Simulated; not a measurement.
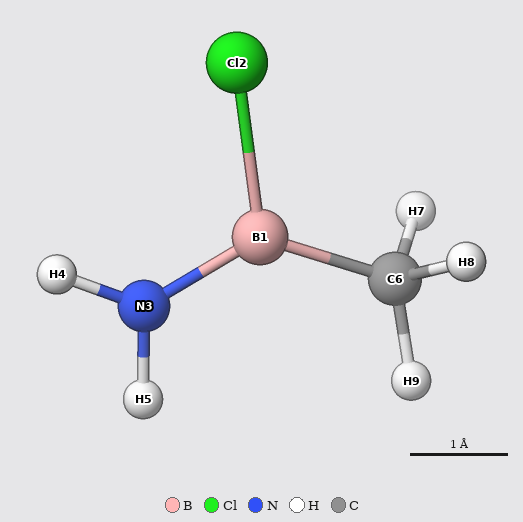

The starting structure (ball-and-stick view, seen at a tilt; atoms are numbered from 1 in the order of the input).

**Molecular dynamics, with input and output: CH5BClN (part 1 of 4)**

CH5BClN, computed with RKS PBE0-D4/6-31G.

It belongs to a series of runs on one base structure; here: dynamics from the last frame of an earlier run. Figures and captions count atoms from 1; the log counts them from 0 in places.

What the program printed:
```
Engine: dft, x86_64-unknown-linux-gnu
Functional definition: PBE0
  parameter a = 0.25
  parameter kappa = 0.804
  parameter beta = 0.06672455060314922
  exchange = (1 - a)*pbe_x(kappa = kappa, mu = beta*pi^2/3) + a*exact_x
  correlation = pbe_c(beta = beta)
730 factors; integrals over basis functions are off by at most 1.6e-4 eV
mean field evaluation 1: about -15794.3842 eV, gradient 5.3e1 eV
mean field evaluation 2: about -15790.9929 eV, gradient 6.4e1 eV
mean field evaluation 4: about -15800.3546 eV, gradient 1.7e0 eV
mean field evaluation 8: about -15800.3551 eV, gradient 2.2e-2 eV
mean field -15800.35507058 eV, -580.6523389784 hartree, gradient 5.3e-5 eV, S^2 0.000000; 0 other end points of the search recorded, 0 dependent functions left out
the calculation of the forces begins
reference -15800.35508867 eV, -580.6523396434 hartree; 20, 20 occupied and 30, 30 virtual orbitals, 730 factors
md step     0: t =     0.00 fs  T =  2000.0 K  F+E_penalty+E_count = -15800.48608413 eV  E_kin = 1.809640 eV  conserved = -15798.67644415 eV  (22 SCF iters)
these checks for a lower state are left out or cut short: starts, cluster_reference, orbital_swaps, neighbouring_geometries, increment
730 factors; integrals over basis functions are off by at most 1.6e-4 eV
mean field evaluation 16: about -15800.3302 eV, gradient 3.7e-2 eV
mean field -15800.33018467 eV, -580.6514244381 hartree, gradient 5.8e-5 eV, S^2 0.000000; 0 other end points of the search recorded, 0 dependent functions left out
the calculation of the forces begins
reference -15800.33020276 eV, -580.6514251029 hartree; 20, 20 occupied and 30, 30 virtual orbitals, 730 factors
md step     1: t =     0.25 fs  T =  1972.3 K  F+E_penalty+E_count = -15800.46123472 eV  E_kin = 1.784555 eV  conserved = -15798.67667945 eV  (22 SCF iters, 3 dispersion substeps)
[... from here on the SCF iterations and repeated set-up lines of each step are left out, up to the last step ...]
md step     2: t =     0.50 fs  T =  1906.4 K  F+E_penalty+E_count = -15800.40165369 eV  E_kin = 1.724972 eV  conserved = -15798.67668227 eV  (22 SCF iters, 3 dispersion substeps)
md step     3: t =     0.75 fs  T =  1804.4 K  F+E_penalty+E_count = -15800.30904869 eV  E_kin = 1.632701 eV  conserved = -15798.67634941 eV  (23 SCF iters, 3 dispersion substeps)
md step     4: t =     1.00 fs  T =  1674.1 K  F+E_penalty+E_count = -15800.19033654 eV  E_kin = 1.514718 eV  conserved = -15798.67562350 eV  (23 SCF iters, 3 dispersion substeps)
md step     5: t =     1.25 fs  T =  1529.3 K  F+E_penalty+E_count = -15800.05829760 eV  E_kin = 1.383754 eV  conserved = -15798.67455495 eV  (23 SCF iters, 3 dispersion substeps)
md step     6: t =     1.50 fs  T =  1389.5 K  F+E_penalty+E_count = -15799.93059210 eV  E_kin = 1.257271 eV  conserved = -15798.67334173 eV  (23 SCF iters, 3 dispersion substeps)
md step     7: t =     1.75 fs  T =  1275.8 K  F+E_penalty+E_count = -15799.82661800 eV  E_kin = 1.154348 eV  conserved = -15798.67230350 eV  (22 SCF iters, 3 dispersion substeps)
md step     8: t =     2.00 fs  T =  1205.7 K  F+E_penalty+E_count = -15799.76266226 eV  E_kin = 1.090943 eV  conserved = -15798.67177021 eV  (24 SCF iters, 3 dispersion substeps)
md step     9: t =     2.25 fs  T =  1188.3 K  F+E_penalty+E_count = -15799.74701520 eV  E_kin = 1.075163 eV  conserved = -15798.67192468 eV  (24 SCF iters, 3 dispersion substeps)
md step    10: t =     2.50 fs  T =  1220.9 K  F+E_penalty+E_count = -15799.77728633 eV  E_kin = 1.104680 eV  conserved = -15798.67270616 eV  (24 SCF iters, 3 dispersion substeps)
md step    11: t =     2.75 fs  T =  1290.4 K  F+E_penalty+E_count = -15799.84129733 eV  E_kin = 1.167588 eV  conserved = -15798.67384337 eV  (24 SCF iters, 3 dispersion substeps)
md step    12: t =     3.00 fs  T =  1377.4 K  F+E_penalty+E_count = -15799.92107844 eV  E_kin = 1.246260 eV  conserved = -15798.67499421 eV  (24 SCF iters, 3 dispersion substeps)
md step    13: t =     3.25 fs  T =  1461.4 K  F+E_penalty+E_count = -15799.99798976 eV  E_kin = 1.322325 eV  conserved = -15798.67589046 eV  (24 SCF iters, 3 dispersion substeps)
md step    14: t =     3.50 fs  T =  1526.0 K  F+E_penalty+E_count = -15800.05686487 eV  E_kin = 1.380740 eV  conserved = -15798.67640725 eV  (24 SCF iters, 3 dispersion substeps)
md step    15: t =     3.75 fs  T =  1560.4 K  F+E_penalty+E_count = -15800.08809201 eV  E_kin = 1.411885 eV  conserved = -15798.67655185 eV  (23 SCF iters, 3 dispersion substeps)
md step    16: t =     4.00 fs  T =  1560.2 K  F+E_penalty+E_count = -15800.08772647 eV  E_kin = 1.411730 eV  conserved = -15798.67640870 eV  (24 SCF iters, 3 dispersion substeps)
md step    17: t =     4.25 fs  T =  1526.0 K  F+E_penalty+E_count = -15800.05639267 eV  E_kin = 1.380793 eV  conserved = -15798.67608184 eV  (23 SCF iters, 3 dispersion substeps)
md step    18: t =     4.50 fs  T =  1461.8 K  F+E_penalty+E_count = -15799.99780043 eV  E_kin = 1.322694 eV  conserved = -15798.67566089 eV  (24 SCF iters, 3 dispersion substeps)
md step    19: t =     4.75 fs  T =  1373.6 K  F+E_penalty+E_count = -15799.91740478 eV  E_kin = 1.242823 eV  conserved = -15798.67520954 eV  (23 SCF iters, 3 dispersion substeps)
md step    20: t =     5.00 fs  T =  1268.0 K  F+E_penalty+E_count = -15799.82141288 eV  E_kin = 1.147346 eV  conserved = -15798.67476680 eV  (23 SCF iters, 3 dispersion substeps)
md step    21: t =     5.25 fs  T =  1152.2 K  F+E_penalty+E_count = -15799.71613962 eV  E_kin = 1.042557 eV  conserved = -15798.67435458 eV  (24 SCF iters, 3 dispersion substeps)
md step    22: t =     5.50 fs  T =  1032.8 K  F+E_penalty+E_count = -15799.60761470 eV  E_kin = 0.934470 eV  conserved = -15798.67398612 eV  (25 SCF iters, 3 dispersion substeps)
md step    23: t =     5.75 fs  T =   915.7 K  F+E_penalty+E_count = -15799.50132601 eV  E_kin = 0.828563 eV  conserved = -15798.67367143 eV  (25 SCF iters, 3 dispersion substeps)
md step    24: t =     6.00 fs  T =   806.3 K  F+E_penalty+E_count = -15799.40202059 eV  E_kin = 0.729575 eV  conserved = -15798.67341917 eV  (24 SCF iters, 3 dispersion substeps)
md step    25: t =     6.25 fs  T =   708.8 K  F+E_penalty+E_count = -15799.31353687 eV  E_kin = 0.641337 eV  conserved = -15798.67323589 eV  (25 SCF iters, 3 dispersion substeps)
md step    26: t =     6.50 fs  T =   626.3 K  F+E_penalty+E_count = -15799.23868147 eV  E_kin = 0.566655 eV  conserved = -15798.67312259 eV  (25 SCF iters, 3 dispersion substeps)
md step    27: t =     6.75 fs  T =   560.6 K  F+E_penalty+E_count = -15799.17919132 eV  E_kin = 0.507271 eV  conserved = -15798.67307407 eV  (25 SCF iters, 3 dispersion substeps)
md step    28: t =     7.00 fs  T =   512.7 K  F+E_penalty+E_count = -15799.13580562 eV  E_kin = 0.463937 eV  conserved = -15798.67307811 eV  (25 SCF iters, 3 dispersion substeps)
md step    29: t =     7.25 fs  T =   482.5 K  F+E_penalty+E_count = -15799.10845053 eV  E_kin = 0.436599 eV  conserved = -15798.67311761 eV  (24 SCF iters, 3 dispersion substeps)
md step    30: t =     7.50 fs  T =   469.3 K  F+E_penalty+E_count = -15799.09650030 eV  E_kin = 0.424651 eV  conserved = -15798.67317442 eV  (25 SCF iters, 3 dispersion substeps)
md step    31: t =     7.75 fs  T =   472.1 K  F+E_penalty+E_count = -15799.09905595 eV  E_kin = 0.427209 eV  conserved = -15798.67323340 eV  (24 SCF iters, 3 dispersion substeps)
md step    32: t =     8.00 fs  T =   490.0 K  F+E_penalty+E_count = -15799.11518014 eV  E_kin = 0.443349 eV  conserved = -15798.67328531 eV  (23 SCF iters, 3 dispersion substeps)
md step    33: t =     8.25 fs  T =   521.9 K  F+E_penalty+E_count = -15799.14404187 eV  E_kin = 0.472243 eV  conserved = -15798.67332814 eV  (24 SCF iters, 3 dispersion substeps)
md step    34: t =     8.50 fs  T =   567.2 K  F+E_penalty+E_count = -15799.18494888 eV  E_kin = 0.513196 eV  conserved = -15798.67336710 eV  (25 SCF iters, 3 dispersion substeps)
md step    35: t =     8.75 fs  T =   625.1 K  F+E_penalty+E_count = -15799.23726984 eV  E_kin = 0.565569 eV  conserved = -15798.67341329 eV  (25 SCF iters, 3 dispersion substeps)
md step    36: t =     9.00 fs  T =   694.7 K  F+E_penalty+E_count = -15799.30026940 eV  E_kin = 0.628615 eV  conserved = -15798.67348104 eV  (25 SCF iters, 3 dispersion substeps)
md step    37: t =     9.25 fs  T =   775.0 K  F+E_penalty+E_count = -15799.37289334 eV  E_kin = 0.701267 eV  conserved = -15798.67358538 eV  (25 SCF iters, 3 dispersion substeps)
md step    38: t =     9.50 fs  T =   864.2 K  F+E_penalty+E_count = -15799.45354400 eV  E_kin = 0.781916 eV  conserved = -15798.67374073 eV  (22 SCF iters, 3 dispersion substeps)
md step    39: t =     9.75 fs  T =   959.5 K  F+E_penalty+E_count = -15799.53987744 eV  E_kin = 0.868208 eV  conserved = -15798.67395863 eV  (25 SCF iters, 3 dispersion substeps)
md step    40: t =    10.00 fs  T =  1057.6 K  F+E_penalty+E_count = -15799.62865070 eV  E_kin = 0.956895 eV  conserved = -15798.67424650 eV  (25 SCF iters, 3 dispersion substeps)
md step    41: t =    10.25 fs  T =  1153.5 K  F+E_penalty+E_count = -15799.71564193 eV  E_kin = 1.043754 eV  conserved = -15798.67460520 eV  (25 SCF iters, 3 dispersion substeps)
md step    42: t =    10.50 fs  T =  1241.8 K  F+E_penalty+E_count = -15799.79567784 eV  E_kin = 1.123621 eV  conserved = -15798.67502533 eV  (23 SCF iters, 3 dispersion substeps)
md step    43: t =    10.75 fs  T =  1315.8 K  F+E_penalty+E_count = -15799.86282053 eV  E_kin = 1.190580 eV  conserved = -15798.67548296 eV  (24 SCF iters, 3 dispersion substeps)
md step    44: t =    11.00 fs  T =  1368.7 K  F+E_penalty+E_count = -15799.91078472 eV  E_kin = 1.238386 eV  conserved = -15798.67593299 eV  (23 SCF iters, 3 dispersion substeps)
md step    45: t =    11.25 fs  T =  1393.9 K  F+E_penalty+E_count = -15799.93367109 eV  E_kin = 1.261208 eV  conserved = -15798.67630356 eV  (23 SCF iters, 3 dispersion substeps)
md step    46: t =    11.50 fs  T =  1386.7 K  F+E_penalty+E_count = -15799.92707668 eV  E_kin = 1.254732 eV  conserved = -15798.67649889 eV  (22 SCF iters, 3 dispersion substeps)
md step    47: t =    11.75 fs  T =  1345.7 K  F+E_penalty+E_count = -15799.88953720 eV  E_kin = 1.217593 eV  conserved = -15798.67641083 eV  (22 SCF iters, 3 dispersion substeps)
md step    48: t =    12.00 fs  T =  1274.2 K  F+E_penalty+E_count = -15799.82407629 eV  E_kin = 1.152892 eV  conserved = -15798.67595458 eV  (22 SCF iters, 3 dispersion substeps)
md step    49: t =    12.25 fs  T =  1181.8 K  F+E_penalty+E_count = -15799.73933138 eV  E_kin = 1.069272 eV  conserved = -15798.67512085 eV  (22 SCF iters, 3 dispersion substeps)
md step    50: t =    12.50 fs  T =  1084.0 K  F+E_penalty+E_count = -15799.64948285 eV  E_kin = 0.980789 eV  conserved = -15798.67402878 eV  (22 SCF iters, 3 dispersion substeps)
md step    51: t =    12.75 fs  T =  1000.1 K  F+E_penalty+E_count = -15799.57227219 eV  E_kin = 0.904929 eV  conserved = -15798.67293481 eV  (23 SCF iters, 3 dispersion substeps)
md step    52: t =    13.00 fs  T =   949.0 K  F+E_penalty+E_count = -15799.52504334 eV  E_kin = 0.858716 eV  conserved = -15798.67216519 eV  (23 SCF iters, 3 dispersion substeps)
md step    53: t =    13.25 fs  T =   943.8 K  F+E_penalty+E_count = -15799.51985498 eV  E_kin = 0.853958 eV  conserved = -15798.67197878 eV  (22 SCF iters, 3 dispersion substeps)
md step    54: t =    13.50 fs  T =   987.6 K  F+E_penalty+E_count = -15799.55965775 eV  E_kin = 0.893559 eV  conserved = -15798.67243600 eV  (23 SCF iters, 3 dispersion substeps)
md step    55: t =    13.75 fs  T =  1072.8 K  F+E_penalty+E_count = -15799.63740556 eV  E_kin = 0.970656 eV  conserved = -15798.67336527 eV  (22 SCF iters, 3 dispersion substeps)
md step    56: t =    14.00 fs  T =  1183.7 K  F+E_penalty+E_count = -15799.73856554 eV  E_kin = 1.071037 eV  conserved = -15798.67445554 eV  (22 SCF iters, 3 dispersion substeps)
md step    57: t =    14.25 fs  T =  1301.5 K  F+E_penalty+E_count = -15799.84572579 eV  E_kin = 1.177597 eV  conserved = -15798.67540398 eV  (22 SCF iters, 3 dispersion substeps)
md step    58: t =    14.50 fs  T =  1408.9 K  F+E_penalty+E_count = -15799.94317467 eV  E_kin = 1.274809 eV  conserved = -15798.67602566 eV  (22 SCF iters, 3 dispersion substeps)
md step    59: t =    14.75 fs  T =  1493.8 K  F+E_penalty+E_count = -15800.01982768 eV  E_kin = 1.351625 eV  conserved = -15798.67628006 eV  (22 SCF iters, 3 dispersion substeps)
md step    60: t =    15.00 fs  T =  1549.8 K  F+E_penalty+E_count = -15800.07004667 eV  E_kin = 1.402334 eV  conserved = -15798.67623217 eV  (22 SCF iters, 3 dispersion substeps)
md step    61: t =    15.25 fs  T =  1575.8 K  F+E_penalty+E_count = -15800.09285386 eV  E_kin = 1.425841 eV  conserved = -15798.67599162 eV  (23 SCF iters, 3 dispersion substeps)
md step    62: t =    15.50 fs  T =  1574.0 K  F+E_penalty+E_count = -15800.09040490 eV  E_kin = 1.424185 eV  conserved = -15798.67566403 eV  (23 SCF iters, 3 dispersion substeps)
md step    63: t =    15.75 fs  T =  1548.4 K  F+E_penalty+E_count = -15800.06644935 eV  E_kin = 1.401034 eV  conserved = -15798.67532574 eV  (22 SCF iters, 3 dispersion substeps)
md step    64: t =    16.00 fs  T =  1503.6 K  F+E_penalty+E_count = -15800.02517513 eV  E_kin = 1.360526 eV  conserved = -15798.67501866 eV  (24 SCF iters, 3 dispersion substeps)
md step    65: t =    16.25 fs  T =  1444.0 K  F+E_penalty+E_count = -15799.97054289 eV  E_kin = 1.306605 eV  conserved = -15798.67475594 eV  (24 SCF iters, 3 dispersion substeps)
md step    66: t =    16.50 fs  T =  1373.5 K  F+E_penalty+E_count = -15799.90604214 eV  E_kin = 1.242760 eV  conserved = -15798.67453290 eV  (23 SCF iters, 3 dispersion substeps)
md step    67: t =    16.75 fs  T =  1295.3 K  F+E_penalty+E_count = -15799.83471881 eV  E_kin = 1.172047 eV  conserved = -15798.67433749 eV  (22 SCF iters, 3 dispersion substeps)
md step    68: t =    17.00 fs  T =  1212.6 K  F+E_penalty+E_count = -15799.75932000 eV  E_kin = 1.097223 eV  conserved = -15798.67415783 eV  (23 SCF iters, 3 dispersion substeps)
md step    69: t =    17.25 fs  T =  1128.3 K  F+E_penalty+E_count = -15799.68244089 eV  E_kin = 1.020889 eV  conserved = -15798.67398640 eV  (23 SCF iters, 3 dispersion substeps)
md step    70: t =    17.50 fs  T =  1045.0 K  F+E_penalty+E_count = -15799.60660960 eV  E_kin = 0.945576 eV  conserved = -15798.67382153 eV  (22 SCF iters, 3 dispersion substeps)
md step    71: t =    17.75 fs  T =   965.7 K  F+E_penalty+E_count = -15799.53429173 eV  E_kin = 0.873745 eV  conserved = -15798.67366600 eV  (23 SCF iters, 3 dispersion substeps)
md step    72: t =    18.00 fs  T =   892.7 K  F+E_penalty+E_count = -15799.46783226 eV  E_kin = 0.807739 eV  conserved = -15798.67352514 eV  (23 SCF iters, 3 dispersion substeps)
md step    73: t =    18.25 fs  T =   828.5 K  F+E_penalty+E_count = -15799.40936557 eV  E_kin = 0.749687 eV  conserved = -15798.67340504 eV  (24 SCF iters, 3 dispersion substeps)
md step    74: t =    18.50 fs  T =   775.2 K  F+E_penalty+E_count = -15799.36072145 eV  E_kin = 0.701418 eV  conserved = -15798.67331064 eV  (23 SCF iters, 3 dispersion substeps)
md step    75: t =    18.75 fs  T =   734.3 K  F+E_penalty+E_count = -15799.32334778 eV  E_kin = 0.664379 eV  conserved = -15798.67324512 eV  (23 SCF iters, 3 dispersion substeps)
md step    76: t =    19.00 fs  T =   706.9 K  F+E_penalty+E_count = -15799.29826025 eV  E_kin = 0.639590 eV  conserved = -15798.67320860 eV  (23 SCF iters, 3 dispersion substeps)
md step    77: t =    19.25 fs  T =   693.6 K  F+E_penalty+E_count = -15799.28602842 eV  E_kin = 0.627627 eV  conserved = -15798.67319984 eV  (24 SCF iters, 3 dispersion substeps)
md step    78: t =    19.50 fs  T =   694.8 K  F+E_penalty+E_count = -15799.28679082 eV  E_kin = 0.628636 eV  conserved = -15798.67321642 eV  (23 SCF iters, 3 dispersion substeps)
md step    79: t =    19.75 fs  T =   709.9 K  F+E_penalty+E_count = -15799.30029003 eV  E_kin = 0.642367 eV  conserved = -15798.67325578 eV  (24 SCF iters, 3 dispersion substeps)
md step    80: t =    20.00 fs  T =   738.5 K  F+E_penalty+E_count = -15799.32591128 eV  E_kin = 0.668213 eV  conserved = -15798.67331646 eV  (24 SCF iters, 3 dispersion substeps)
md step    81: t =    20.25 fs  T =   779.4 K  F+E_penalty+E_count = -15799.36270743 eV  E_kin = 0.705232 eV  conserved = -15798.67339842 eV  (24 SCF iters, 3 dispersion substeps)
md step    82: t =    20.50 fs  T =   831.3 K  F+E_penalty+E_count = -15799.40939947 eV  E_kin = 0.752147 eV  conserved = -15798.67350349 eV  (25 SCF iters, 3 dispersion substeps)
md step    83: t =    20.75 fs  T =   892.2 K  F+E_penalty+E_count = -15799.46434916 eV  E_kin = 0.807323 eV  conserved = -15798.67363497 eV  (25 SCF iters, 3 dispersion substeps)
md step    84: t =    21.00 fs  T =   960.1 K  F+E_penalty+E_count = -15799.52551247 eV  E_kin = 0.868715 eV  conserved = -15798.67379702 eV  (25 SCF iters, 3 dispersion substeps)
md step    85: t =    21.25 fs  T =  1032.1 K  F+E_penalty+E_count = -15799.59038882 eV  E_kin = 0.933821 eV  conserved = -15798.67399380 eV  (25 SCF iters, 3 dispersion substeps)
md step    86: t =    21.50 fs  T =  1104.8 K  F+E_penalty+E_count = -15799.65597988 eV  E_kin = 0.999640 eV  conserved = -15798.67422829 eV  (24 SCF iters, 3 dispersion substeps)
md step    87: t =    21.75 fs  T =  1174.4 K  F+E_penalty+E_count = -15799.71877105 eV  E_kin = 1.062659 eV  conserved = -15798.67450111 eV  (23 SCF iters, 3 dispersion substeps)
md step    88: t =    22.00 fs  T =  1236.6 K  F+E_penalty+E_count = -15799.77475372 eV  E_kin = 1.118869 eV  conserved = -15798.67480833 eV  (23 SCF iters, 3 dispersion substeps)
```

Cost: the PBE0-D4/6-31G dynamics run behind this (9 atoms in its input) took 4.5 min of wall time on one thread of Intel Xeon 6975P-C (Granite Rapids), with a peak memory of 0.13 GiB. Command: `dft run input.yaml --threads 1 --pin off --max-ram 2048MiB --backend cpu --events-out ev --progress --plain --runs-dir out`. The host was shared, and the program was a development build.
